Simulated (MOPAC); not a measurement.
**Run report: CCl2GaNS, geometry relaxation**

CCl2GaNS (GaCl2(NCS)), computed with PM3, closed shell (MOPAC 23.2.5).

The geometry comes from this level: GFN2-xTB.

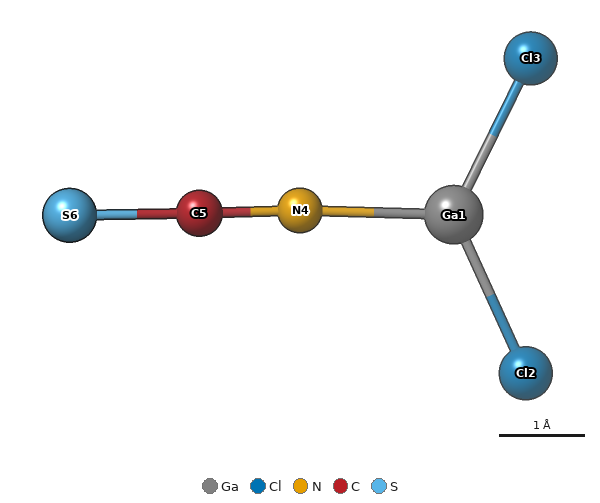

Fig. 1: The structure as given in the input (ball-and-stick view, seen on its broad side; atoms are numbered from 1 in the order of the input). Sticks mark near contacts. Bond lengths as drawn: Cl–Ga 2.07 Å, C–N 1.20 Å, C–S 1.55 Å and Ga–N 1.84 Å.

### Input (ccl2gans.mop)
```
GNORM=5 CYCLES=400 BFGS DISP PM3 AUX(PRECISION=6) THREADS=1
CCl2GaNS
S=C=[N][Ga]([Cl])[Cl]
Ga     0.637890 1     1.110220 1    -0.002340 1
Cl     2.698800 1     0.928290 1     0.043190 1
Cl    -0.517970 1     2.824740 1    -0.044540 1
N     -0.314030 1    -0.461480 1    -0.008770 1
C     -0.879850 1    -1.521850 1     0.002730 1
S     -1.624850 1    -2.879930 1     0.009720 1
```

Run on 1 thread of Arm Neoverse N1, 98 GiB of memory available, shared host.

Launched with:
```bash
mopac ccl2gans.mop
```

### What the program printed
```
MOPAC v23.2.5
PM3 CALCULATION RESULTS

 *  PM3        - The PM3 Hamiltonian to be used
 *  BFGS       - USE THE BFGS GEOMETRY OPTIMIZER
 *  THREADS=1  - MULTI-THREADING NOT USED
 *  CYCLES=    - DO A MAXIMUM OF 400 STEPS
 *  GNORM      - EXIT WHEN GRADIENT NORM DROPS BELOW 5.000
 *  AUX        - OUTPUT AUXILIARY INFORMATION
 *  DISP       - PRINT DISPERSION AND HYDROGEN BOND ENERGIES
GNORM=5 CYCLES=400 BFGS DISP PM3 AUX(PRECISION=6) THREADS=1
 CCl2GaNS
 S=C=[N][Ga]([Cl])[Cl]
   ATOM   CHEMICAL          X               Y               Z
  NUMBER   SYMBOL      (ANGSTROMS)     (ANGSTROMS)     (ANGSTROMS)

     1      Ga          0.63789000  *   1.11022000  *  -0.00234000  *
     2      Cl          2.69880000  *   0.92829000  *   0.04319000  *
     3      Cl         -0.51797000  *   2.82474000  *  -0.04454000  *
     4       N         -0.31403000  *  -0.46148000  *  -0.00877000  *
     5       C         -0.87985000  *  -1.52185000  *   0.00273000  *
     6       S         -1.62485000  *  -2.87993000  *   0.00972000  *

          CARTESIAN COORDINATES

    NO.       ATOM           X           Y           Z

     1        Ga          0.6379      1.1102     -0.0023
     2        Cl          2.6988      0.9283      0.0432
     3        Cl         -0.5180      2.8247     -0.0445
     4         N         -0.3140     -0.4615     -0.0088
     5         C         -0.8799     -1.5219      0.0027
     6         S         -1.6249     -2.8799      0.0097

           Empirical Formula: C N Ga Cl2 S  =     6 atoms

      MOLECULAR POINT GROUP   :   C2v

      RHF CALCULATION, NO. OF DOUBLY OCCUPIED LEVELS = 16

          Geometry optimization using BFGS
 CYCLE:     1 TIME:   0.000 TIME LEFT:  2.00D  GRAD.:    42.424 HEAT: -22.39482
 CYCLE:     2 TIME:   0.008 TIME LEFT:  2.00D  GRAD.:    37.250 HEAT: -22.88222
 CYCLE:     3 TIME:   0.000 TIME LEFT:  2.00D  GRAD.:    44.772 HEAT: -23.25164
 CYCLE:     4 TIME:   0.008 TIME LEFT:  2.00D  GRAD.:    30.476 HEAT: -23.48267
 CYCLE:     5 TIME:   0.000 TIME LEFT:  2.00D  GRAD.:    16.194 HEAT: -23.89090
 TEST ON GRADIENT SATISFIED
PETERS TEST SATISFIED

 -------------------------------------------------------------------------------
 GNORM=5 CYCLES=400 BFGS DISP PM3 AUX(PRECISION=6) THREADS=1
 CCl2GaNS
 S=C=[N][Ga]([Cl])[Cl]

     PETERS TEST WAS SATISFIED IN BFGS OPTIMIZATION
     SCF FIELD WAS ACHIEVED

                              PM3 CALCULATION

          FINAL HEAT OF FORMATION =        -24.05231 KCAL/MOL =    -100.63487 KJ/MOL

          TOTAL ENERGY            =     -26787.10089 KCAL/MOL = ELECTRONIC ENERGY + CORE-CORE REPULSION
          ENERGY OF ATOMS         =      26763.04858 KCAL/MOL
                              SUM =        -24.05231 KCAL/MOL
          DISPERSION ENERGY       =          0.00000 KCAL/MOL
                              SUM =        -24.05231 KCAL/MOL = FINAL HEAT OF FORMATION

          TOTAL ENERGY            =      -1161.59864 EV
          ELECTRONIC ENERGY       =      -3029.45885 EV
          CORE-CORE REPULSION     =       1867.86021 EV
          COSMO AREA              =        158.87 SQUARE ANGSTROMS
          COSMO VOLUME            =        144.79 CUBIC ANGSTROMS

          GRADIENT NORM           =          3.51481          =       1.43491 PER ATOM
          IONIZATION POTENTIAL    =          9.653296 EV
          HOMO LUMO ENERGIES (EV) =         -9.653 -3.452
          NO. OF FILLED LEVELS    =         16
          MOLECULAR WEIGHT        =        198.7187         POINT GROUP:  C2v

          MOLECULAR DIMENSIONS (Angstroms)

            Atom       Atom       Distance
            S     6   Cl     3     5.64276
           Cl     2   Cl     3     3.18539
            N     4   Cl     3     0.02358

          SCF CALCULATIONS        =         15

          WALL-CLOCK TIME         =      0.031 SECONDS
          COMPUTATION TIME        =      0.033 SECONDS

       FINAL  POINT  AND  DERIVATIVES

   PARAMETER     ATOM    TYPE            VALUE        GRADIENT
      1          1 Ga    CARTESIAN X     0.599501     -1.711817  KCAL/ANGSTROM
      2          1 Ga    CARTESIAN Y     1.062084     -0.435147  KCAL/ANGSTROM
      3          1 Ga    CARTESIAN Z    -0.001462      0.008509  KCAL/ANGSTROM
      4          2 Cl    CARTESIAN X     2.478277      1.381724  KCAL/ANGSTROM
      5          2 Cl    CARTESIAN Y     0.891733     -0.126085  KCAL/ANGSTROM
      6          2 Cl    CARTESIAN Z     0.027442     -0.025699  KCAL/ANGSTROM
      7          3 Cl    CARTESIAN X    -0.394783     -0.043339  KCAL/ANGSTROM
      8          3 Cl    CARTESIAN Y     2.662635      1.266475  KCAL/ANGSTROM
      9          3 Cl    CARTESIAN Z    -0.032572     -0.058429  KCAL/ANGSTROM
     10          4  N    CARTESIAN X    -0.302204      1.587496  KCAL/ANGSTROM
     11          4  N    CARTESIAN Y    -0.449995      0.812869  KCAL/ANGSTROM
     12          4  N    CARTESIAN Z    -0.013207     -0.003745  KCAL/ANGSTROM
     13          5  C    CARTESIAN X    -0.883045     -1.109928  KCAL/ANGSTROM
     14          5  C    CARTESIAN Y    -1.525981     -0.994673  KCAL/ANGSTROM
     15          5  C    CARTESIAN Z     0.006713      0.106600  KCAL/ANGSTROM
     16          6  S    CARTESIAN X    -1.600052     -0.104136  KCAL/ANGSTROM
     17          6  S    CARTESIAN Y    -2.849593     -0.523438  KCAL/ANGSTROM
     18          6  S    CARTESIAN Z     0.026218     -0.027237  KCAL/ANGSTROM

   ATOM   CHEMICAL          X               Y               Z
  NUMBER   SYMBOL      (ANGSTROMS)     (ANGSTROMS)     (ANGSTROMS)

     1      Ga          0.59950149  *   1.06208402  *  -0.00146238  *
     2      Cl          2.47827732  *   0.89173306  *   0.02744240  *
     3      Cl         -0.39478259  *   2.66263509  *  -0.03257171  *
     4       N         -0.30220390  *  -0.44999464  *  -0.01320657  *
     5       C         -0.88304465  *  -1.52598082  *   0.00671334  *
     6       S         -1.60005224  *  -2.84959252  *   0.02621831  *

                             CARTESIAN COORDINATES

   1   Ga        0.599501493     1.062084016    -0.001462376
   2   Cl        2.478277324     0.891733065     0.027442401
   3   Cl       -0.394782594     2.662635088    -0.032571705
   4    N       -0.302203901    -0.449994639    -0.013206567
   5    C       -0.883044654    -1.525980819     0.006713345
   6    S       -1.600052240    -2.849592519     0.026218314

           Empirical Formula: C N Ga Cl2 S  =     6 atoms

      MOLECULAR POINT GROUP   :   C2v

                  EIGENVALUES
 -57.64590 -56.85990 -33.79683 -26.92582 -19.46955 -15.26765 -14.92935 -14.82105
 -14.01879 -13.18799 -12.79601 -12.52000 -12.33923 -11.96781  -9.66507  -9.65330
  -3.45169  -3.27381  -2.50350  -2.44566  -0.10926   0.18944   0.20809   5.00866

              NET ATOMIC CHARGES AND DIPOLE CONTRIBUTIONS

  ATOM NO.   TYPE          CHARGE      No. of ELECS.   s-Pop       p-Pop
    1         Ga           1.039733        1.9603     1.05440     0.90587
    2         Cl          -0.294823        7.2948     1.95745     5.33738
    3         Cl          -0.292893        7.2929     1.95729     5.33560
    4          N          -0.433746        5.4337     1.58115     3.85260
    5          C          -0.010086        4.0101     1.26649     2.74360
    6          S          -0.008185        6.0082     1.93229     4.07590
 DIPOLE           X         Y         Z       TOTAL
 POINT-CHG.     0.775     1.419     0.026     1.617
 HYBRID         0.305     0.592    -0.016     0.666
 SUM            1.080     2.011     0.009     2.283

          ATOMIC ORBITAL ELECTRON POPULATIONS

     Atom    s        px        py        pz
    1 Ga   1.05440   0.22750   0.28067   0.39770
    2 Cl   1.95745   1.59345   1.87978   1.86415
    3 Cl   1.95729   1.77044   1.70036   1.86480
    4  N   1.58115   1.32276   1.15763   1.37221
    5  C   1.26649   0.90045   0.97456   0.86859
    6  S   1.93229   1.45761   0.98629   1.63200

 *                    *
 * JOB ENDED NORMALLY *
 *                    *

 TOTAL JOB TIME:             0.03 SECONDS

 == MOPAC DONE ==
```

### Trajectory as extended XYZ (Å, eV, eV/Å), 5 frames, from step=0 to step=4
```
6
Properties=species:S:1:pos:R:3:forces:R:3 step=0 energy=-0.97113
Ga    0.6039    1.0777   -0.0037   -0.1506  -0.2506   0.0415
Cl    2.5888    0.9874    0.0299   -0.9382   0.1768  -0.0392
Cl   -0.4080    2.7181   -0.0343    0.6017  -0.6745  -0.0108
N    -0.3012   -0.4489   -0.0092    0.1615   0.1700   0.6520
C    -0.8881   -1.5305    0.0032    0.1183   0.2265  -0.8909
S    -1.6046   -2.8569    0.0280    0.2073   0.3519   0.2475
6
Properties=species:S:1:pos:R:3:forces:R:3 step=1 energy=-0.99227
Ga    0.5912    1.0657   -0.0025    0.5513   0.2950   0.0194
Cl    2.5661    0.9822    0.0296   -0.6236  -0.0313  -0.0087
Cl   -0.3882    2.6915   -0.0321    0.0820  -0.2134   0.0047
N    -0.2999   -0.4476   -0.0234   -0.4674  -0.8420   0.0491
C    -0.8873   -1.5299    0.0138    0.4712   0.7804  -0.1110
S    -1.6004   -2.8513    0.0222   -0.0135   0.0113   0.0465
6
Properties=species:S:1:pos:R:3:forces:R:3 step=2 energy=-1.00829
Ga    0.5866    1.0572   -0.0005    0.8281   0.4320   0.0420
Cl    2.5249    0.9486    0.0297   -0.5227  -0.0204  -0.0058
Cl   -0.3819    2.6672   -0.0274   -0.0601   0.0129   0.0014
N    -0.2998   -0.4475   -0.0450   -0.6404  -1.1082   0.1492
C    -0.8854   -1.5283    0.0292    0.4589   0.7718  -0.3403
S    -1.5975   -2.8469    0.0141   -0.0637  -0.0881   0.1535
6
Properties=species:S:1:pos:R:3:forces:R:3 step=3 energy=-1.01831
Ga    0.5980    1.0704   -0.0061    0.5725  -0.5796   0.0340
Cl    2.5172    0.9553    0.0289   -0.4203  -0.0326  -0.0088
Cl   -0.3644    2.6558   -0.0282   -0.2951   0.3898  -0.0077
N    -0.3011   -0.4488   -0.0302   -0.1934  -0.3565   0.1239
C    -0.8859   -1.5286    0.0230    0.3331   0.5448  -0.2524
S    -1.6010   -2.8516    0.0116    0.0031   0.0341   0.1110
6
Properties=species:S:1:pos:R:3:forces:R:3 step=4 energy=-1.03601
Ga    0.6032    1.0672   -0.0055   -0.0189  -0.2885   0.0145
Cl    2.4789    0.9467    0.0276    0.0418  -0.0536   0.0001
Cl   -0.3735    2.6632   -0.0303   -0.1426   0.1217  -0.0041
N    -0.3012   -0.4491   -0.0238   -0.1468  -0.2254   0.0887
C    -0.8852   -1.5279    0.0197    0.2655   0.4173  -0.1892
S    -1.6006   -2.8511    0.0117    0.0010   0.0285   0.0900
```

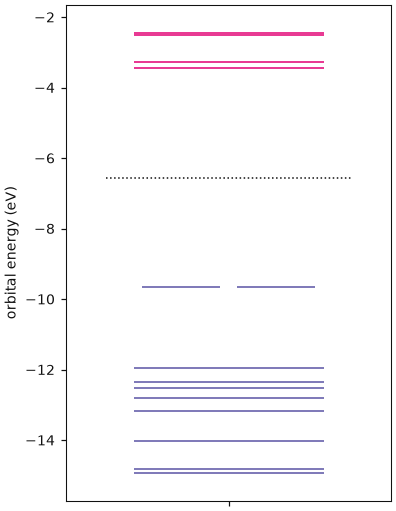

Fig. 2: Orbital energies near the frontier; the dotted line parts filled from empty levels, and levels within 0.02 eV of each other stand side by side. Highest filled −9.65 eV, lowest empty −3.45 eV, 6.20 eV apart.

### Results in brief

| quantity | value |
| --- | --- |
| outcome | converged |
| total energy | −42.687963 hartree |
| dispersion energy | 0.000000 hartree |
| heat of formation | −24.05 kcal/mol |
| basis functions | 24 |
| largest force | 0.077 eV/Å |
| HOMO | −9.65 eV |
| LUMO | −3.45 eV |
| dipole moment | 2.28 D |
| peak memory | 0.075 GiB |

### Remarks

These settings are looser than, or depart from, a standard set-up, so the numbers are not reference values for this system. MOPAC's energies along a path are heats of formation.
